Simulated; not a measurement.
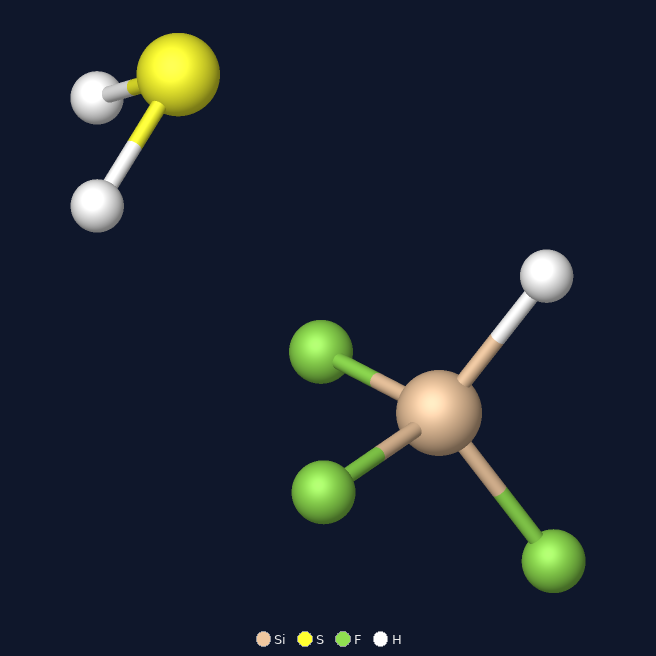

Sticks follow a distance rule. Harmonic vibrations computed with RKS PBE0-D4/def2-TZVP at a stationary point of the same level.

> Is this a minimum or a saddle point?

A minimum: no imaginary frequency, and the lowest mode lies at 52 cm⁻¹.

> How many vibrational modes are there, and where do they lie?

18 modes: 52, 62, 66, 67, 165, 183, 304, 304, 415, 821, 833, 852, 983, 993, 1209, 2377, 2723, 2738 cm⁻¹.

Run time: a run of the PBE0-D4/def2-TZVP vibrational analysis behind this (8 atoms in its input) took 82 s (wall time) on 4 threads of Arm Neoverse V2. The host was shared, so the time is rough. The program was a development build.
